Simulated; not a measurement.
# AlAs2Os2: a trial structure relaxed

Aim: relax AlAs2Os2 from this start, ThCr2Si2 type (I4/mmm, No. 139), and see where it ends.

Program: an electronic-structure code. Level of theory: DFT PBE, scalar-relativistic, plane waves, PAW. These are calculated values, not measurements.

### Step 1. The structure to begin with

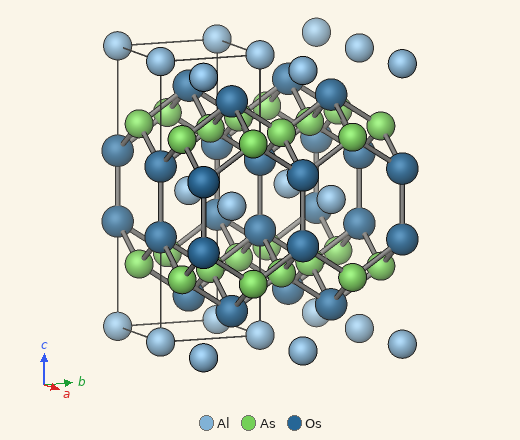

The starting structure, seen slightly off an axis (aluminium light blue, arsenic green, osmium blue). 2×2×1 cells are drawn. Atoms on the faces are drawn again on the opposite ones. The cell drawn here is the conventional one.

Structure file:

```
CELL_PARAMETERS angstrom
-1.98091 1.98091 5.19743
1.98091 -1.98091 5.19743
1.98091 1.98091 -5.19743
ATOMIC_POSITIONS crystal
Al 0.00000 0.00000 0.00000
As 0.25000 0.75000 0.50000
As 0.75000 0.25000 0.50000
Os 0.62600 0.62600 0.00000
Os 0.37400 0.37400 0.00000
```

### Step 2. Probe: one point at the start

File input.yaml:

```yaml
crystal:
  lattice:
    - [-1.9809082261, 1.9809082261, 5.1974324744]
    - [1.9809082261, -1.9809082261, 5.1974324744]
    - [1.9809082261, 1.9809082261, -5.1974324744]
  atoms:
    - { symbol: Al, position: [0.0, 0.0, 0.0] }
    - { symbol: As, position: [0.25, 0.75, 0.5] }
    - { symbol: As, position: [0.75, 0.25, 0.5] }
    - { symbol: Os, position: [0.626, 0.626, 0.0] }
    - { symbol: Os, position: [0.374, 0.374, 0.0] }
basis:
  ecutwfc: 420
kpoints:
  mp_grid: { grid: [6, 6, 6] }
hamiltonian:
  xc: pbe
scf:
  occupations: { method: gaussian, width: 0.1 }
  lower_state_search: "off"
output:
  forces: true
  stress: true
  eigenvalues: true
```

Launch:

```
$ dft run input.yaml --threads 1 --pin off --max-ram 2560MiB --backend cpu --events-out ev --progress --plain --runs-dir out
```

Standard output, shortened:

```text
[...]
SCF converged after 8 iterations
Free energy (F): -33015.992398 eV
[...]
E sigma→0 (E₀):  -33015.985636 eV
Entropy (-TS):   -0.013526 eV (-2.705 meV/atom)
Fermi energy:    16.649443 eV
[...]
--- Forces (eV/Å), atoms counted from 1 ---
  atom   1  Al     0.00000000     0.00000000     0.00000000
  atom   2  As    -0.00000000    -0.00000000     0.00000000
  atom   3  As     0.00000000    -0.00000000    -0.00000000
  atom   4  Os     0.00000000     0.00000000    -2.53563534
  atom   5  Os    -0.00000000    -0.00000000     2.53563534
[...]
--- Stress (GPa, compression-positive) ---
       13.200543      -0.000000       0.000000
       -0.000000      13.200543       0.000000
        0.000000       0.000000      26.590318
  P = ⅓ Tr σ = 17.6638 GPa (176.638 kbar)
--- Band table (eV; the first three rows and the last of 30) ---
[...]
```

It took 2.5 s on 1 thread of Intel Xeon 6975P-C (Granite Rapids), shared host; peak memory 0.42 GiB.

The probe gives pressure 17.7 GPa, largest force 2.54 eV/Å, gap on this mesh none (metal). Stress or forces are large, so a loose relaxation on a coarse mesh comes first.

### Step 3. Coarse relaxation

Edit input.yaml of step 2 so:

```diff
@@ -24 +24,6 @@
   eigenvalues: true
+relax:
+  adjacent_minimum: "off"
+  f_tol: 0.04
+  max_steps: 70
+  cell: { stress_tol: 0.4 }
```

Launch:

```
$ dft run input.yaml --threads 1 --pin off --max-ram 2560MiB --backend cpu --events-out ev --progress --plain --runs-dir out
```

Standard output:

```text
Warning: RAYON_NUM_THREADS=1 ignored (pool sized by the plan → 1); use --threads N
basis.fft_grid_basis auto: the FFT boxes are laid along the combinations [[1, 0, 1], [0, 1, 1], [0, 0, 1]] of the cell's own vectors, 3.962, 3.962 and 5.904 Å long. The dense box has 27×27×40 points. Along the cell's own vectors, as sized, it would have 40×40×40, 2.19 times as many. Of the 16 symmetry operations that the crystal satisfies within crystal.symmetry.tolerance (time reversal apart; of a slab, those that keep its plane) the dense box along the cell's own vectors carries 16, and the one as laid loses 12 of those. basis.fft_grid_basis: typed keeps the cell's own vectors: state it where this run's energies or levels are differenced outside the engine with another run's, or held beside a run that keeps those vectors.
Engine: dft, x86_64-unknown-linux-gnu
Pseudopotentials: kind: paw
Pseudopotential: Al, paw, valence charge 3, recommended cutoff 420 eV (normal), Al.paw
Pseudopotential: As, paw, valence charge 15, recommended cutoff 420 eV (normal), As.paw
Pseudopotential: Os, paw, valence charge 16, recommended cutoff 420 eV (normal), Os.paw
Functional definition: PBE
  parameter kappa = 0.804
  parameter beta = 0.06672455060314922
  exchange = pbe_x(kappa = kappa, mu = beta*pi^2/3)
  correlation = pbe_c(beta = beta)
Crystal: 5 atoms, lattice volume = 81.579 Å³
Basis set: ecut = 420 eV, 1597 PW (Γ), FFT grids on a1+a3, a2+a3, a3, exchange–correlation on 54×54×80 points (8 copies of the dense FFT grid, shifted against one another)
Bands: 39, of which v1, the nominal top of the filled ones, is band 33 counted from 1 (32 counted from 0)
Symmetry: 16 space group operations
Space group: I4/mmm (ITA 139), of the structure as read, at distance tolerance 4.3e-5 Å
k-points: 30 of 216
Non-local potential: Al, projectors of the file, l = 0: 2, l = 1: 2, l = 2: 1
Non-local potential: As, projectors of the file, l = 0: 2, l = 1: 2, l = 2: 3, l = 3: 1
Non-local potential: Os, projectors of the file, l = 0: 3, l = 1: 2, l = 2: 2, l = 3: 1
PAW form: soft (Blöchl's): semilocal exchange-correlation on the pseudo side does not see the compensation charge
PAW one-centre angular grid: Al, 110 points (default); XC on 64 Gauss nodes
PAW one-centre angular grid: As, 590 points (default); XC on 64 Gauss nodes
PAW one-centre angular grid: Os, 590 points (default); XC on 64 Gauss nodes
Initial density: superposition of atomic densities (neutral atoms: chi_scale 0, normalization atom), corrected by the library's trained network
Initial wavefunctions: pseudopotential atomic-orbital guess
Functional: x = pbe(κ = 0.804, μ = 0.2195149727645171), c = pbe(β = 0.06672455060314922)
SCF iter   1: F=—  HF=-33016.033463 eV  |F-HF|=—  |Δ(HF+E_count)|=         —  Δρ=1.37e-2  dr2=2.09e-1  ethr=1.77e-3  ⟨swp⟩=5.4  Hψ=4185  notcnv=0
preconditioner: auto → Kerker (q_TF=auto, 2.627 Å⁻¹)  [metal: Δε(μ)=0.030 eV  Ē_g=7.615 eV  σ=0.100 eV  W_gap=0.16  n_scr=32 (ndim 8)  ℏωp=22.1 eV  f_vac=0.000  D(μ)=2.77/eV (n_scr^D=24)]
SCF iter   2: F=—  HF=-33016.004615 eV  |F-HF|=—  |Δ(HF+E_count)|=   2.88e-2  Δρ=7.38e-3  dr2=6.14e-2  ethr=3.21e-4  ⟨swp⟩=1.0  Hψ=1410  notcnv=0
SCF iter   3: F=—  HF=-33015.992631 eV  |F-HF|=—  |Δ(HF+E_count)|=   1.20e-2  Δρ=9.77e-4  dr2=9.68e-4  ethr=9.45e-5  ⟨swp⟩=2.0  Hψ=1432  notcnv=0
SCF iter   4: F=—  HF=-33015.992493 eV  |F-HF|=—  |Δ(HF+E_count)|=   1.39e-4  Δρ=2.62e-4  dr2=1.21e-4  ethr=1.49e-6  ⟨swp⟩=2.1  Hψ=1872  notcnv=0
SCF iter   5: F=—  HF=-33015.992429 eV  |F-HF|=—  |Δ(HF+E_count)|=   6.37e-5  Δρ=1.14e-4  dr2=1.83e-5  ethr=1.86e-7  ⟨swp⟩=2.0  Hψ=1852  notcnv=0
SCF iter   6: F=—  HF=-33015.992399 eV  |F-HF|=—  |Δ(HF+E_count)|=   3.00e-5  Δρ=4.54e-5  dr2=3.78e-6  ethr=2.82e-8  ⟨swp⟩=2.0  Hψ=1739  notcnv=0
SCF iter   7: F=—  HF=-33015.992398 eV  |F-HF|=—  |Δ(HF+E_count)|=   3.66e-7  Δρ=8.54e-6  dr2=1.12e-7  ethr=5.82e-9  ⟨swp⟩=2.0  Hψ=1463  notcnv=0
SCF iter   8: F=-33015.992398 eV  HF=-33015.992398 eV  |F-HF|=6.91e-10  |Δ(HF+E_count)|=   3.36e-9  Δρ=1.87e-6  dr2=4.10e-9  ethr=1.54e-10  ⟨swp⟩=8.2  Hψ=4188  notcnv=0
SCF 1 converged in 8 iterations: F = -33015.992398 eV  dr2 = 4.10e-9
relax step   1: F+E_penalty+E_count = -33015.99239846 eV  Δ(F+E_penalty+E_count) = +0.000e0 eV  max|allowed force component| = 2.536e0 eV/Å  Δτ_max = 0.0000 Å  P = +17.664 GPa  Ω = 81.579 Å³  (8 SCF iters, dr2 threshold 1.00e-7 eV, accepted)
Crystal: 5 atoms, lattice volume = 86.922 Å³
Basis set: ecut = 420 eV, 1703 PW (Γ), FFT grids on a1+a3, a2+a3, a3, exchange–correlation on 54×54×80 points (8 copies of the dense FFT grid, shifted against one another)
Initial density: handed on by an earlier stage of this run
Initial wavefunctions: those handed on with the density
iter 1 solved again at ethr=2.57e-4 eV; its pass at ethr=3.10e-3 eV (dr2=1.67e-1 eV) is discarded
SCF iter   1: F=—  HF=-33016.691596 eV  |F-HF|=—  |Δ(HF+E_count)|=         —  Δρ=8.50e-3  dr2=1.65e-1  ethr=2.57e-4  ⟨swp⟩=1.0  Hψ=5361  notcnv=0
preconditioner: auto → Kerker (q_TF=auto, 2.599 Å⁻¹)  [metal: Δε(μ)=0.054 eV  Ē_g=7.135 eV  σ=0.100 eV  W_gap=0.30  n_scr=32 (ndim 8)  ℏωp=21.4 eV  f_vac=0.000  D(μ)=3.36/eV (n_scr^D=32)]
SCF iter   2: F=—  HF=-33016.673491 eV  |F-HF|=—  |Δ(HF+E_count)|=   1.81e-2  Δρ=5.22e-3  dr2=7.51e-2  ethr=2.54e-4  ⟨swp⟩=1.0  Hψ=1170  notcnv=0
SCF iter   3: F=—  HF=-33016.658625 eV  |F-HF|=—  |Δ(HF+E_count)|=   1.49e-2  Δρ=1.12e-3  dr2=2.54e-3  ethr=1.15e-4  ⟨swp⟩=2.0  Hψ=1513  notcnv=0
SCF iter   4: F=—  HF=-33016.657747 eV  |F-HF|=—  |Δ(HF+E_count)|=   8.78e-4  Δρ=7.34e-4  dr2=6.22e-4  ethr=3.90e-6  ⟨swp⟩=2.0  Hψ=1857  notcnv=0
SCF iter   5: F=—  HF=-33016.657615 eV  |F-HF|=—  |Δ(HF+E_count)|=   1.32e-4  Δρ=1.68e-4  dr2=5.37e-5  ethr=9.57e-7  ⟨swp⟩=2.0  Hψ=1892  notcnv=0
SCF iter   6: F=—  HF=-33016.657630 eV  |F-HF|=—  |Δ(HF+E_count)|=   1.49e-5  Δρ=5.03e-5  dr2=2.80e-6  ethr=8.26e-8  ⟨swp⟩=2.0  Hψ=1500  notcnv=0
SCF iter   7: F=-33016.657630 eV  HF=-33016.657630 eV  |F-HF|=2.41e-8  |Δ(HF+E_count)|=   1.48e-7  Δρ=1.16e-5  dr2=1.72e-7  ethr=7.69e-10  ⟨swp⟩=6.0  Hψ=4986  notcnv=0
SCF 2 converged in 7 iterations: F = -33016.657630 eV  dr2 = 1.72e-7
relax step   2: F+E_penalty+E_count = -33016.65762965 eV  Δ(F+E_penalty+E_count) = -6.652e-1 eV  max|allowed force component| = 7.296e-1 eV/Å  Δτ_max = 0.0606 Å  P = +1.666 GPa  Ω = 86.922 Å³  energy of the carried Pulay correction = -1.715e-3 eV  (7 SCF iters, dr2 threshold 5.00e-7 eV, accepted)
Crystal: 5 atoms, lattice volume = 85.961 Å³
Basis set: ecut = 420 eV, 1687 PW (Γ), FFT grids on a1+a3, a2+a3, a3, exchange–correlation on 54×54×80 points (8 copies of the dense FFT grid, shifted against one another)
iter 1 solved again at ethr=4.00e-4 eV; its pass at ethr=3.10e-3 eV (dr2=2.60e-1 eV) is discarded
SCF iter   1: F=—  HF=-33017.041537 eV  |F-HF|=—  |Δ(HF+E_count)|=         —  Δρ=1.22e-2  dr2=2.58e-1  ethr=4.00e-4  ⟨swp⟩=1.2  Hψ=5779  notcnv=0
preconditioner: auto → Kerker (q_TF=auto, 2.604 Å⁻¹)  [metal: Δε(μ)=0.007 eV  Ē_g=7.204 eV  σ=0.100 eV  W_gap=0.04  n_scr=32 (ndim 8)  ℏωp=21.6 eV  f_vac=0.000  D(μ)=2.65/eV (n_scr^D=24)]
SCF iter   2: F=—  HF=-33017.012582 eV  |F-HF|=—  |Δ(HF+E_count)|=   2.90e-2  Δρ=7.17e-3  dr2=1.17e-1  ethr=3.96e-4  ⟨swp⟩=1.0  Hψ=1170  notcnv=0
SCF iter   3: F=—  HF=-33016.990059 eV  |F-HF|=—  |Δ(HF+E_count)|=   2.25e-2  Δρ=1.56e-3  dr2=2.50e-3  ethr=1.81e-4  ⟨swp⟩=2.0  Hψ=1638  notcnv=0
SCF iter   4: F=—  HF=-33016.989668 eV  |F-HF|=—  |Δ(HF+E_count)|=   3.91e-4  Δρ=6.57e-4  dr2=1.02e-3  ethr=3.85e-6  ⟨swp⟩=2.1  Hψ=2175  notcnv=0  defer=5
SCF iter   5: F=—  HF=-33016.989012 eV  |F-HF|=—  |Δ(HF+E_count)|=   6.56e-4  Δρ=2.76e-4  dr2=1.03e-4  ethr=1.56e-6  ⟨swp⟩=2.0  Hψ=1872  notcnv=0  defer=5
SCF iter   6: F=—  HF=-33016.989006 eV  |F-HF|=—  |Δ(HF+E_count)|=   5.57e-6  Δρ=9.40e-5  dr2=9.74e-6  ethr=1.59e-7  ⟨swp⟩=2.0  Hψ=1925  notcnv=0  defer=5
SCF iter   7: F=-33016.989007 eV  HF=-33016.989007 eV  |F-HF|=7.16e-8  |Δ(HF+E_count)|=   3.39e-7  Δρ=2.21e-5  dr2=4.88e-7  ethr=7.69e-10  ⟨swp⟩=6.9  Hψ=5745  notcnv=0
SCF 3 converged in 7 iterations: F = -33016.989007 eV  dr2 = 4.88e-7
relax step   3: F+E_penalty+E_count = -33016.98900660 eV  Δ(F+E_penalty+E_count) = -3.314e-1 eV  max|allowed force component| = 5.469e-1 eV/Å  Δτ_max = 0.0658 Å  P = +0.100 GPa  Ω = 85.961 Å³  energy of the carried Pulay correction = -1.415e-3 eV  (7 SCF iters, dr2 threshold 5.00e-7 eV, accepted)
[... 13 lines left out ...]
relax step   4: F+E_penalty+E_count = -33016.69676417 eV  Δ(F+E_penalty+E_count) = +2.922e-1 eV  max|allowed force component| = 2.294e0 eV/Å  Δτ_max = 0.1389 Å  P = +5.223 GPa  Ω = 82.314 Å³  energy of the carried Pulay correction = -2.426e-4 eV  (8 SCF iters, dr2 threshold 5.00e-7 eV, rejected (line search))
[... 15 lines left out ...]
relax step   5: F+E_penalty+E_count = -33017.02757279 eV  Δ(F+E_penalty+E_count) = -3.857e-2 eV  max|allowed force component| = 2.292e-1 eV/Å  Δτ_max = 0.0300 Å  P = -0.788 GPa  Ω = 85.509 Å³  energy of the carried Pulay correction = -1.272e-3 eV  (10 SCF iters, accepted)
[... 12 lines left out ...]
relax step   6: F+E_penalty+E_count = -33017.03000203 eV  Δ(F+E_penalty+E_count) = -2.429e-3 eV  max|allowed force component| = 3.792e-3 eV/Å  Δτ_max = 0.0067 Å  P = -0.254 GPa  Ω = 85.318 Å³  energy of the carried Pulay correction = -1.212e-3 eV  (6 SCF iters, dr2 threshold 5.00e-7 eV, accepted)
Basis set: ecut = 420 eV, 1655 PW (Γ), FFT grids on a1+a3, a2+a3, a3, exchange–correlation on 54×54×90 points (8 copies of the dense FFT grid, shifted against one another)
Initial wavefunctions: pseudopotential atomic-orbital guess (no wavefunctions were taken with the density)
iter 1 solved again at ethr=1.54e-7 eV; its pass at ethr=3.10e-3 eV (dr2=1.00e-4 eV) is discarded
SCF iter   1: F=—  HF=-33017.035751 eV  |F-HF|=—  |Δ(HF+E_count)|=         —  Δρ=5.96e-4  dr2=1.31e-5  ethr=1.54e-7  ⟨swp⟩=3.0  Hψ=6765  notcnv=0
preconditioner: auto → Kerker (q_TF=auto, 2.607 Å⁻¹)  [metal: Δε(μ)=0.021 eV  Ē_g=7.255 eV  σ=0.100 eV  W_gap=0.12  n_scr=32 (ndim 8)  ℏωp=21.6 eV  f_vac=0.000  D(μ)=2.23/eV (n_scr^D=12)]
SCF iter   2: F=—  HF=-33017.036128 eV  |F-HF|=—  |Δ(HF+E_count)|=   3.77e-4  Δρ=3.06e-4  dr2=3.55e-6  ethr=2.02e-8  ⟨swp⟩=1.9  Hψ=1727  notcnv=0
SCF iter   3: F=—  HF=-33017.036259 eV  |F-HF|=—  |Δ(HF+E_count)|=   1.31e-4  Δρ=1.34e-5  dr2=4.37e-8  ethr=5.46e-9  ⟨swp⟩=2.0  Hψ=1595  notcnv=0
SCF iter   4: F=—  HF=-33017.036260 eV  |F-HF|=—  |Δ(HF+E_count)|=   6.82e-8  Δρ=4.17e-6  dr2=4.96e-9  ethr=6.72e-11  ⟨swp⟩=2.0  Hψ=1926  notcnv=0
iter 5 did not close the SCF: its close was put off for the readings that it lacked (scf_convergence_deferred on its scf_iter line)
SCF iter   5: F=-33017.036260 eV  HF=-33017.036260 eV  |F-HF|=6.69e-10  |Δ(HF+E_count)|=   8.96e-9  Δρ=1.04e-6  dr2=4.60e-10  ethr=7.64e-12  ⟨swp⟩=2.0  Hψ=1896  notcnv=0
SCF iter   6: F=-33017.036260 eV  HF=-33017.036260 eV  |F-HF|=1.46e-11  |Δ(HF+E_count)|=  8.22e-10  Δρ=1.57e-7  dr2=3.09e-11  ethr=1.00e-12  ⟨swp⟩=2.0  Hψ=3596  notcnv=0
SCF 7 converged in 6 iterations: F = -33017.036260 eV  dr2 = 3.09e-11
relax step   7: F+E_penalty+E_count = -33017.03625953 eV  Δ(F+E_penalty+E_count) = -6.257e-3 eV  max|allowed force component| = 2.990e-3 eV/Å  Δτ_max = 0.0000 Å  P = -0.114 GPa  Ω = 85.318 Å³  stress off target by 2.50e-1 GPa  SCF on the basis re-selected at this cell (its energy is not comparable with the rows above)  (6 SCF iters)
basis re-selected at this cell: Δ(F+E_penalty+E_count) = -6.257e-3 eV, ΔP = +0.140 GPa vs the last step (what re-selecting the basis moved, of the pressure what is left beyond the Pulay correction that the steps carried, after the strain that the cell walked since its last selection, with what the two solves' SCF thresholds leave and, on support functions, any second-order correction that the steps lacked; it is no measure of the basis error at this ecutwfc). The dense FFT grid was sized anew with the basis: this SCF ran on 27×27×45 points, the steps before it on 27×27×40, so part of this shift can come from that change (see relax.cell in the input reference). This SCF's stress stands 2.50e-1 GPa from its target on what of the cell is left free (relax.cell.stress_tol is 4.00e-1 GPa) and its largest allowed force component is 2.99e-3 eV/Å (relax.f_tol is 4.00e-2 eV/Å): within both
SCF converged after 6 iterations
Free energy (F): -33017.036260 eV
Harris-Foulkes:  -33017.036260 eV  (|F-HF|=1.46e-11)
Internal energy: -33017.025125 eV  (E = F + TS)
E sigma→0 (E₀):  -33017.030692 eV
Entropy (-TS):   -0.011135 eV (-2.227 meV/atom)
Fermi energy:    15.690732 eV
--- Per-component energies (eV) ---
  E_band       = -748.465998
  E_kinetic    = 1358.194705
  E_local      = -6816.693059  (includes V_loc(G=0)·N_el)
  E_nonlocal   = -1332.056017
  E_hartree    = 3381.109594
  E_xc         = -731.605752
  E_vxc        = -755.868072  (∫ρ·V_xc dr)
  E_paw        = -22164.639316  (= ΣΔE_a)
  E_vpaw       = 35.737382  (= ΣTr[D̂ρ^β])
  E_aug_tail   = -0.000139  (compensation charges beyond the density's cutoff)
  E_ewald      = -6711.335142
  E_smearing   = -0.011135  (= −TS)
  E_closure    = -0.000000  (closes the sum)
  Σ components = -33017.036260   (vs F -33017.036260, Δ=0.00e0)
--- Forces (eV/Å), atoms counted from 1 ---
  atom   1  Al     0.00000000     0.00000000     0.00000000
  atom   2  As    -0.00000000    -0.00000000     0.00000000
  atom   3  As     0.00000000     0.00000000     0.00000000
  atom   4  Os    -0.00000000     0.00000000     0.00298994
  atom   5  Os     0.00000000     0.00000000    -0.00298994
  max |Σ_I F_I| component: 1.90e-17 eV/Å
--- Stress (GPa, compression-positive) ---
       -0.249940      -0.000000      -0.000000
       -0.000000      -0.249940       0.000000
        0.000000       0.000000       0.158699
  P = ⅓ Tr σ = -0.1137 GPa (-1.137 kbar)
--- Band table (eV; the first three rows and the last of 30) ---
  k-point 0: bands = ["-70.3724", "-70.3430", "-30.1564", "-29.8197", "-29.8197", "-29.7754", "-29.7754", "-29.7270", "-21.1430", "-21.0981", "-21.0410", "-21.0194", "-21.0194", "-21.0090", "-20.9973", "-20.9931", "-20.9931", "-20.9554", "0.2747", "6.5607", "8.2544", "8.9119", "9.4048", "9.4048", "10.7387", "11.9789", "12.1827", "12.1827", "13.6773", "14.3292", "14.4432", "15.6162", "17.5680", "17.5680", "17.7457", "17.7457", "19.5771", "19.8263", "19.8263"]
  k-point 1: bands = ["-70.3723", "-70.3430", "-30.1551", "-29.8230", "-29.8221", "-29.7783", "-29.7775", "-29.7272", "-21.1261", "-21.0905", "-21.0476", "-21.0203", "-21.0179", "-21.0129", "-21.0008", "-21.0005", "-20.9932", "-20.9595", "0.7850", "5.2661", "8.6724", "9.0145", "9.1453", "10.8571", "11.2190", "11.5856", "11.9258", "12.3850", "13.2225", "13.9872", "14.3691", "15.8826", "16.1034", "16.8838", "17.4147", "17.5502", "17.6683", "19.8044", "20.5864"]
  k-point 2: bands = ["-70.3721", "-70.3429", "-30.1524", "-29.8293", "-29.8268", "-29.7840", "-29.7816", "-29.7276", "-21.0983", "-21.0751", "-21.0638", "-21.0608", "-21.0221", "-21.0153", "-20.9998", "-20.9932", "-20.9784", "-20.9629", "2.1968", "3.9569", "7.8637", "8.6309", "10.4186", "10.8518", "11.1603", "11.5795", "11.5945", "13.2812", "13.2912", "13.3830", "14.4740", "14.7581", "15.1181", "16.5348", "17.1045", "17.1273", "19.3717", "19.6789", "20.5607"]
  k-point 29: bands = ["-70.3723", "-70.3432", "-30.1510", "-29.8202", "-29.8202", "-29.7749", "-29.7749", "-29.7327", "-21.1430", "-21.0987", "-21.0410", "-21.0193", "-21.0193", "-21.0090", "-20.9973", "-20.9932", "-20.9932", "-20.9554", "0.4038", "6.4939", "6.5952", "9.1671", "9.1671", "11.2289", "11.2709", "12.4007", "13.4011", "13.8350", "13.8350", "13.9308", "14.1412", "14.2835", "14.2835", "14.5928", "18.9137", "19.0145", "19.9364", "19.9364", "20.8657"]
--- Relaxed structure (6 steps of the walk, 5 accepted, 1 SCFs on fresh bases) ---
  F+E_penalty+E_count = -33017.03625953 eV   max|allowed force component| = 2.990e-3 eV/Å   (the final SCF, on the basis selected at the relaxed cell)
  cell:  # Å, volume = 85.3179 Å³
    - [-1.9173028122936524, 1.9173028122936524, 5.8022780987099924]
    - [1.9173028122936524, -1.9173028122936524, 5.8022780987099924]
    - [1.9173028122936524, 1.9173028122936524, -5.8022780987099924]
  atoms:
    - { symbol: Al, position: [-3.337654667994637e-20, -3.337654667994595e-20, 4.328013486490769e-34] }
    - { symbol: As, position: [0.25000000000000006, 0.75, 0.5] }
    - { symbol: As, position: [0.75, 0.25000000000000006, 0.5] }
    - { symbol: Os, position: [0.6115928193277249, 0.6115928193277249, -8.347083891424745e-34] }
    - { symbol: Os, position: [0.3884071806722752, 0.3884071806722752, 8.19621676520427e-34] }
```

It took 20 s on 1 thread of Intel Xeon 6975P-C (Granite Rapids), shared host; peak memory 0.47 GiB.

Relaxation path:

| step | E - E(step 1) (eV/cell) | largest force component (eV/Å) | pressure (GPa) | volume (Å³) |
| --- | --- | --- | --- | --- |
| 1 | 0.0000 | 2.5356 | 17.66 | 81.58 |
| 2 | -0.6652 | 0.7296 | 1.67 | 86.92 |
| 3 | -0.9966 | 0.5469 | 0.10 | 85.96 |
| 4 | -0.7044 | 2.2940 | 5.22 | 82.31 |
| 5 | -1.0352 | 0.2292 | -0.79 | 85.51 |
| 6 | -1.0376 | 0.0038 | -0.25 | 85.32 |
| 7 | -1.0439 | 0.0030 | -0.11 | 85.32 |

Step 1 is the start. Step 7 repeats the geometry before it on a plane-wave basis chosen anew for that cell, so its energy need not be comparable with the rows above. Step 4 was tried and not accepted.

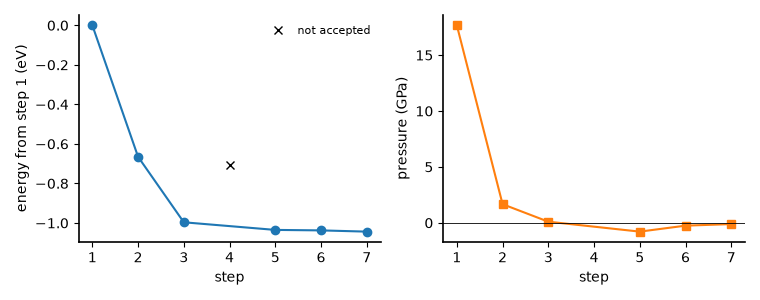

Energy and pressure along the relaxation.

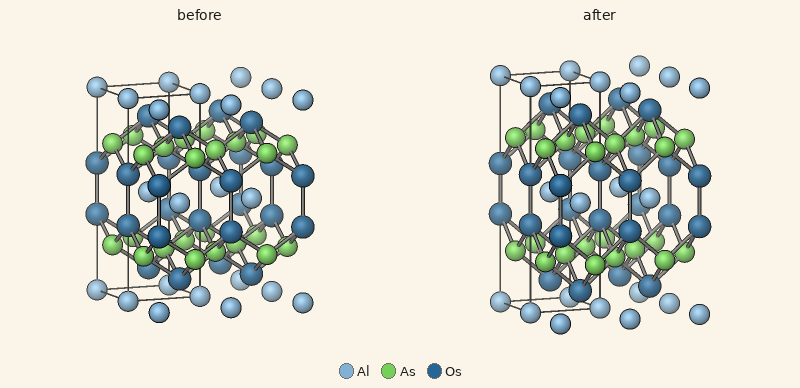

Before and after, at one scale.

Lengths and angles in the start's conventional setting:

|  | before | after | change |
| --- | --- | --- | --- |
| a (Å) | 3.962 | 3.835 | -3.2 % |
| b (Å) | 3.962 | 3.835 | -3.2 % |
| c (Å) | 10.395 | 11.605 | +11.6 % |
| volume (Å³/atom) | 16.32 | 17.06 | +4.6 % |
| shortest distance (Å) | 2.363 | 2.501 | +5.8 % |
| space group (0.01 Å) | I4/mmm | I4/mmm | same |

The run keeps the 16 symmetry operations of the start, so it could not have lowered the symmetry.

[end of part 1 of 2]
